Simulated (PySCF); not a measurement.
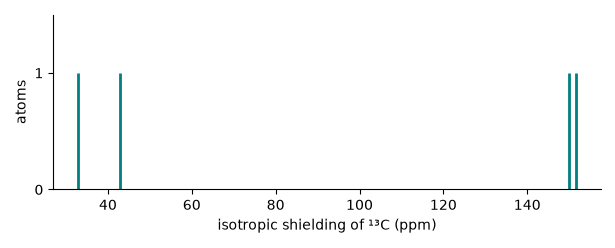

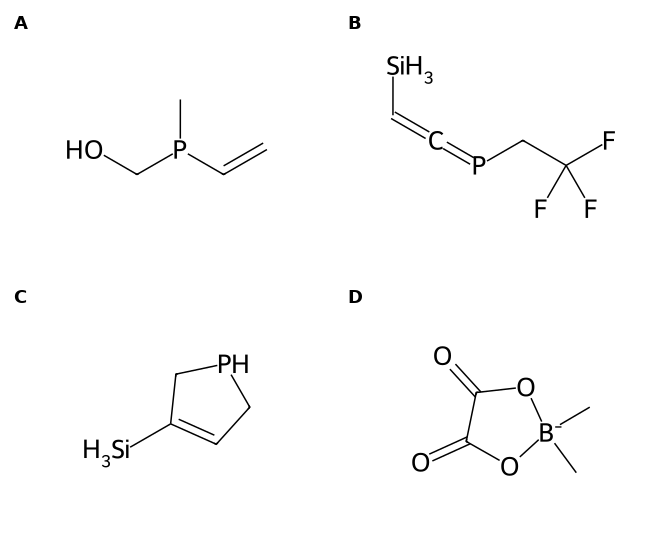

The sticks are computed shieldings of one of the molecules, for one fixed geometry (GFN2-xTB) with near-equal lines merged to their mean. Low shielding means a high chemical shift. Method: GIAO PBE0/pcSseg-1 NMR shielding, non-relativistic, gas phase (PySCF 2.14.0).

> Match the spectrum to a structure.

C, `[SiH3]C1=CCPC1`. Its 4 C atoms give lines at 32.9, 42.8, 149.9, 151.5 ppm.

The geometry is semi-empirical. Around B, P, Si such bond lengths and angles can be off by a tenth of an ångström or more and by several degrees, and values that hang on the shape move with them.

Timing: 4 timed runs behind this (PBE0/pcSseg-1 NMR shielding; inputs of 15 atoms) took 40 s to 1.7 min of wall time each, on one thread (processor not recorded).
